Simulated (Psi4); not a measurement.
**PBE0/6-31G(d) (spherical functions) run of GaSiH4OF (SMILES [F][GaH][O][SiH3])**

Aim: the energy change on altering one bond length of GaSiH4OF at PBE0/6-31G* (spherical functions), from 2 runs. 

The results are computed with Psi4 1.11.

5 further runs of the same task are left out: 4 that didn't finish, 1 set aside as unsound or not needed.

### Step 1. The structure to begin with

GaSiH4OF: 8 atoms, total charge 0, spin state singlet. SMILES: `[F][GaH][O][SiH3]`. The shape is that of a PBE0-D4/def2-TZVP optimisation. This is one conformer, not always the lowest.

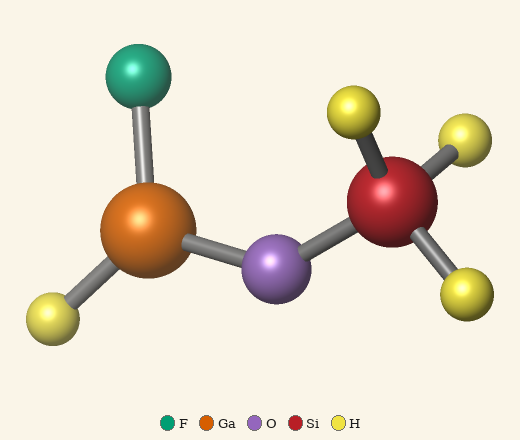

Viewed from a chosen angle; fluorine teal, gallium orange, oxygen purple, silicon red, hydrogen yellow.

### Step 2. Energy and forces at PBE0/6-31G(d) (spherical functions)

File input.in:

```
memory 2200 mb

molecule {
  0 1
  F
  Ga 1 r2
  O 2 r3 1 a3
  Si 3 r4 2 a4 1 d4
  H 2 r5 1 a5 3 d5
  H 4 r6 3 a6 2 d6
  H 4 r7 6 a7 3 d7
  H 4 r8 6 a8 7 d8

  r2 = 1.750961
  r3 = 1.762738
  a3 = 112.96489
  r4 = 1.639099
  a4 = 138.20541
  d4 = 0.10221
  r5 = 1.536585
  a5 = 121.91538
  d5 = -179.97906
  r6 = 1.485094
  a6 = 108.02617
  d6 = 179.87469
  r7 = 1.487467
  a7 = 109.07157
  d7 = -120.71077
  r8 = 1.48749
  a8 = 109.06368
  d8 = -118.58404
  symmetry c1
}

set globals {
  puream               true
  e_convergence        1e-09
  d_convergence        1e-08
  scf_type             pk
  dft_radial_points    99
  dft_spherical_points 590
}

result, w = gradient('pbe0/6-31G*', return_wfn=True)
oeprop(w, 'LOWDIN_CHARGES', 'DIPOLE', 'MULLIKEN_CHARGES', title='PBE0')
```

The run is started by

```
$ psi4 input.in input.out -n 1
```

input.out:

```text
Psi4 1.11 release

gradient() will perform analytic gradient computation.

   => Loading Basis Set <=

    Name: 6-31G*
    Role: ORBITAL
    Keyword: BASIS

         ---------------------------------------------------------
                                   SCF
                              RKS Reference
                        1 Threads,   2098 MiB Core
         ---------------------------------------------------------

  ==> Geometry <==

    Molecular point group: c1
    Full point group: C1

    Geometry (in Angstrom), charge = 0, multiplicity = 1:

       Center              X                  Y                   Z               Mass
    ------------   -----------------  -----------------  -----------------  -----------------
         F           -0.000455701952     0.916092163194    -1.626045945305    18.998403162730
         GA          -0.000455701952     0.916092163194     0.124915054695    68.925573500000
         O           -0.000455701952    -0.706938476283     0.812677222864    15.994914619570
         SI           0.001493025726    -2.258315632881     0.283649196908    27.976926534650
         H           -0.000932386689     2.220391225807     0.937255617675     1.007825032230
         H            0.003249802339    -3.149078355052     1.471943299966     1.007825032230
         H           -1.207123373499    -2.542962363569    -0.535362838609     1.007825032230
         H            1.210348358992    -2.539626930418    -0.536203983369     1.007825032230

  Running in c1 symmetry.

  Rotational constants: A =      0.28437  B =      0.06318  C =      0.05264 [cm^-1]
  Rotational constants: A =   8525.15138  B =   1894.05986  C =   1578.25319 [MHz]
  Nuclear repulsion =  350.543635383731896

  Charge       = 0
  Multiplicity = 1
  Electrons    = 66
  Nalpha       = 33
  Nbeta        = 33

  ==> Algorithm <==

  SCF Algorithm Type is PK.
  DIIS enabled.
  MOM disabled.
  Fractional occupation disabled.
  Guess Type is SAD.
  Energy threshold   = 1.00e-09
  Density threshold  = 1.00e-08
  Integral threshold = 1.00e-12

  ==> Primary Basis <==

  Basis Set: 6-31G*
    Blend: 6-31G*
    Number of shells: 40
    Number of basis functions: 86
    Number of Cartesian functions: 92
    Spherical Harmonics?: true
    Max angular momentum: 2

  ==> DFT Potential <==

   => LibXC <=

    Version 7.1.2

   => Composite Functional: PBE0 <=

    PBE0 Hyb-GGA Exchange-Correlation Functional

    Deriv               =              1
    GGA                 =           TRUE
    Meta                =          FALSE

    Exchange Hybrid     =           TRUE
    MP2 Hybrid          =          FALSE

   => Exchange Functionals <=

    0.7500   Perdew, Burke & Ernzerhof

   => Exact (HF) Exchange <=

    0.2500               HF

   => Correlation Functionals <=

    1.0000   Perdew, Burke & Ernzerhof

   => LibXC Density Thresholds  <==

    XC_HYB_GGA_XC_PBEH:  1.00E-15

   => Molecular Quadrature <=

    Radial Scheme          =       TREUTLER
    Pruning Scheme         =           NONE
    Nuclear Scheme         =       TREUTLER

    Blocking Scheme        =         OCTREE
    BS radius alpha        =              1
    Pruning alpha          =              1
    Radial Points          =             99
    Spherical Points       =            590
    Total Points           =         446388
    Total Blocks           =           3199
    Max Points             =            256
    Max Functions          =             84
    Weights Tolerance      =       1.00E-15

  ==> Integral Setup <==

  Using in-core PK algorithm.
   Calculation information:
      Number of atoms:                   8
      Number of AO shells:              40
      Number of primitives:            116
      Number of atomic orbitals:        92
      Number of basis functions:        86

      Integral cutoff                 1.00e-12
      Number of threads:                 1

  Performing in-core PK
  Using 13998822 doubles for integral storage.
  We computed 280430 shell quartets total.
  Whereas there are 336610 unique shell quartets.

  ==> DiskJK: Disk-Based J/K Matrices <==

    J tasked:                  Yes
    K tasked:                  Yes
    wK tasked:                  No
    Memory [MiB]:              798
    Schwarz Cutoff:          1E-12

  Cached 100.0% of DFT collocation blocks in 0.757 [GiB].

  Minimum eigenvalue in the overlap matrix is 1.8062722590E-02.
  Reciprocal condition number of the overlap matrix is 4.2329277767E-03.
    Using symmetric orthogonalization.

  ==> Pre-Iterations <==

  SCF Guess: Superposition of Atomic Densities via on-the-fly atomic UHF (no occupation information).

   -------------------------
    Irrep   Nso     Nmo
   -------------------------
     A         86      86
   -------------------------
    Total      86      86
   -------------------------

  ==> Iterations <==

                        Total Energy        Delta E     RMS |[F,P]|

   @RKS iter SAD: -2387.23052460116060   -2.38723e+03   0.00000e+00
   @RKS iter   1: -2389.25232062076748   -2.02180e+00   3.40060e-02 DIIS/ADIIS
   @RKS iter   2: -2352.27462051845350    3.69777e+01   1.16112e-01 ADIIS
   @RKS iter   3: -2389.24997631564020   -3.69754e+01   3.77417e-02 DIIS/ADIIS
   @RKS iter   4: -2391.02752754710264   -1.77755e+00   3.09100e-03 DIIS/ADIIS
   @RKS iter   5: -2391.01262584060032    1.49017e-02   3.49707e-03 DIIS/ADIIS
   @RKS iter   6: -2391.04755356986925   -3.49277e-02   2.10168e-04 DIIS/ADIIS
   @RKS iter   7: -2391.04770305678221   -1.49487e-04   5.45971e-05 DIIS
   @RKS iter   8: -2391.04770851931971   -5.46254e-06   3.11508e-05 DIIS
   @RKS iter   9: -2391.04771087773406   -2.35841e-06   2.98437e-06 DIIS
   @RKS iter  10: -2391.04771091220709   -3.44730e-08   5.26113e-07 DIIS
   @RKS iter  11: -2391.04771091337579   -1.16870e-09   9.85882e-08 DIIS
   @RKS iter  12: -2391.04771091342172   -4.59295e-11   1.18179e-08 DIIS
   @RKS iter  13: -2391.04771091342309   -1.36424e-12   2.17283e-09 DIIS
  Energy and wave function converged.

  ==> Post-Iterations <==

   Electrons on quadrature grid:
      Ntotal   =   66.0000004376 ; deviation = 4.376e-07

    Orbital Energies [Eh]
    ---------------------

    Doubly Occupied:

       1A   -372.937986     2A    -66.259369     3A    -46.113377
       4A    -40.832017     5A    -40.827057     6A    -40.826899
       7A    -24.735903     8A    -19.223235     9A     -5.624105
      10A     -5.342007    11A     -3.896671    12A     -3.886764
      13A     -3.885634    14A     -3.676863    15A     -3.674494
      16A     -3.674466    17A     -1.158458    18A     -1.013448
      19A     -0.899578    20A     -0.899246    21A     -0.897700
      22A     -0.893206    23A     -0.881646    24A     -0.565619
      25A     -0.491776    26A     -0.431929    27A     -0.419086
      28A     -0.404288    29A     -0.388446    30A     -0.383885
      31A     -0.368499    32A     -0.321271    33A     -0.319527

    Virtual:

      34A     -0.038862    35A     -0.023243    36A      0.033986
      37A      0.062275    38A      0.076764    39A      0.099994
      40A      0.104209    41A      0.119633    42A      0.147037
      43A      0.181707    44A      0.219726    45A      0.234597
      46A      0.249767    47A      0.262883    48A      0.299059
      49A      0.422137    50A      0.432039    51A      0.469857
      52A      0.525379    53A      0.595168    54A      0.605024
      55A      0.610818    56A      0.687414    57A      0.690852
      58A      0.741422    59A      0.880986    60A      1.034379
      61A      1.114365    62A      1.114949    63A      1.155917
      64A      1.182595    65A      1.208609    66A      1.329904
      67A      1.332558    68A      1.398056    69A      1.481053
      70A      1.615202    71A      1.783886    72A      1.814893
      73A      1.825776    74A      1.893016    75A      1.896664
      76A      1.958092    77A      1.997009    78A      2.109232
      79A      2.203149    80A      2.266478    81A      2.586414
      82A      2.841239    83A      2.864006    84A      2.994990
      85A      3.118966    86A      3.216261

    Final Occupation by Irrep:
              A
    DOCC [    33 ]
    NA   [    33 ]
    NB   [    33 ]

  @RKS Final Energy: -2391.04771091342309

   => Energetics <=

    Nuclear Repulsion Energy =            350.5436353837318961
    One-Electron Energy =               -4029.2117414996555453
    Two-Electron Energy =                1375.2963136904022576
    DFT Exchange-Correlation Energy =     -87.6759184879013986
    Empirical Dispersion Energy =           0.0000000000000000
    VV10 Nonlocal Energy =                  0.0000000000000000
    Total Energy =                      -2391.0477109134230886

Computation Completed

Properties will be evaluated at   0.000000,   0.000000,   0.000000 [a0]

Properties computed using the SCF density matrix

 Multipole Moments:

 ------------------------------------------------------------------------------------
     Multipole            Electronic (a.u.)      Nuclear  (a.u.)        Total (a.u.)
 ------------------------------------------------------------------------------------

 L = 1.  Multiply by 2.5417464519 to convert [e a0] to [Debye]
 Dipole X            :         -0.0082951            0.0086381            0.0003429
 Dipole Y            :         12.9224748          -12.5468679            0.3756068
 Dipole Z            :         -1.4756555            1.9806065            0.5049510
 Magnitude           :                                                    0.6293299

 ------------------------------------------------------------------------------------

	total time  =         25 seconds =       0.42 minutes

         ------------------------------------------------------------
                                   SCF GRAD
         ------------------------------------------------------------

  ==> Geometry <==

    Molecular point group: c1
    Full point group: C1

    Geometry (in Angstrom), charge = 0, multiplicity = 1:

       Center              X                  Y                   Z               Mass
    ------------   -----------------  -----------------  -----------------  -----------------
         F           -0.000455701952     0.916092163194    -1.626045945305    18.998403162730
         GA          -0.000455701952     0.916092163194     0.124915054695    68.925573500000
         O           -0.000455701952    -0.706938476283     0.812677222864    15.994914619570
         SI           0.001493025726    -2.258315632881     0.283649196908    27.976926534650
         H           -0.000932386689     2.220391225807     0.937255617675     1.007825032230
         H            0.003249802339    -3.149078355052     1.471943299966     1.007825032230
         H           -1.207123373499    -2.542962363569    -0.535362838609     1.007825032230
         H            1.210348358992    -2.539626930418    -0.536203983369     1.007825032230

  Nuclear repulsion =  350.543635383731896

  ==> Basis Set <==

  Basis Set: 6-31G*
    Blend: 6-31G*
    Number of shells: 40
    Number of basis functions: 86
    Number of Cartesian functions: 92
    Spherical Harmonics?: true
    Max angular momentum: 2

  ==> DirectJKGrad: Integral-Direct SCF Gradients <==

    Gradient:                    1
    J tasked:                  Yes
    K tasked:                  Yes
    wK tasked:                  No
    Integrals threads:           1
    Schwarz Cutoff:          1E-12

  ==> DFT Potential <==

   => LibXC <=

    Version 7.1.2

   => Composite Functional: PBE0 <=

    PBE0 Hyb-GGA Exchange-Correlation Functional

    Deriv               =              1
    GGA                 =           TRUE
    Meta                =          FALSE

    Exchange Hybrid     =           TRUE
    MP2 Hybrid          =          FALSE

   => Exchange Functionals <=

    0.7500   Perdew, Burke & Ernzerhof

   => Exact (HF) Exchange <=

    0.2500               HF

   => Correlation Functionals <=

    1.0000   Perdew, Burke & Ernzerhof

   => LibXC Density Thresholds  <==

    XC_HYB_GGA_XC_PBEH:  1.00E-15

   => Molecular Quadrature <=

    Radial Scheme          =       TREUTLER
    Pruning Scheme         =           NONE
    Nuclear Scheme         =       TREUTLER

    Blocking Scheme        =         OCTREE
    BS radius alpha        =              1
    Pruning alpha          =              1
    Radial Points          =             99
    Spherical Points       =            590
    Total Points           =         446388
    Total Blocks           =           3199
    Max Points             =            256
    Max Functions          =             84
    Weights Tolerance      =       1.00E-15

  -Total Gradient:
     Atom            X                  Y                   Z
    ------   -----------------  -----------------  -----------------
       1       -0.000005566070    -0.000065256343    -0.001285571562
       2        0.000014360084    -0.001449737648     0.006378673677
       3        0.000007181717    -0.005759120452    -0.008327655100
       4       -0.000018582477     0.006250365687     0.003986344511
       5       -0.000003216255    -0.002337560408    -0.001778122693
       6        0.000002983367     0.001146819420    -0.000622615419
       7        0.000951168032     0.001109412916     0.000822070274
       8       -0.000948289888     0.001105968375     0.000823892504

	total time  =         16 seconds =       0.27 minutes

Properties will be evaluated at   0.000000,   0.000000,   0.000000 [a0]

Properties computed using the PBE0 density matrix

 Multipole Moments:

 ------------------------------------------------------------------------------------
     Multipole            Electronic (a.u.)      Nuclear  (a.u.)        Total (a.u.)
 ------------------------------------------------------------------------------------

 L = 1.  Multiply by 2.5417464519 to convert [e a0] to [Debye]
 Dipole X            :         -0.0082951            0.0086381            0.0003429
 Dipole Y            :         12.9224748          -12.5468679            0.3756068
 Dipole Z            :         -1.4756555            1.9806065            0.5049510
 Magnitude           :                                                    0.6293299

 ------------------------------------------------------------------------------------
  Mulliken Charges: (a.u.)
   Center  Symbol    Alpha    Beta     Spin     Total
       1     F     4.72295  4.72295  0.00000 -0.44590
       2    GA    15.15414 15.15414  0.00000  0.69171
       3     O     4.34135  4.34135  0.00000 -0.68271
       4    SI     6.69675  6.69675  0.00000  0.60650
       5     H     0.44574  0.44574  0.00000  0.10852
       6     H     0.54356  0.54356  0.00000 -0.08711
       7     H     0.54774  0.54774  0.00000 -0.09548
       8     H     0.54776  0.54776  0.00000 -0.09552

   Total alpha = 33.00000, Total beta = 33.00000, Total charge =  0.00000

  Lowdin Charges: (a.u.)
   Center  Symbol    Alpha    Beta     Spin     Total
       1     F     4.62466  4.62466  0.00000 -0.24932
       2    GA    15.31012 15.31012  0.00000  0.37977
       3     O     4.21495  4.21495  0.00000 -0.42990
       4    SI     6.79604  6.79604  0.00000  0.40792
       5     H     0.48014  0.48014  0.00000  0.03971
       6     H     0.52358  0.52358  0.00000 -0.04715
       7     H     0.52525  0.52525  0.00000 -0.05050
       8     H     0.52526  0.52526  0.00000 -0.05052

  Total alpha = 33.00000, Total beta = 33.00000, Total charge = -0.00000

    Psi4 run time: 0:00:41.30
```

Run time: 44 s. Hardware: 1 thread of AMD EPYC 7R43 (Zen 3), shared host; peak memory 1.1 GiB.

(Part 1 of 2 ends here.)
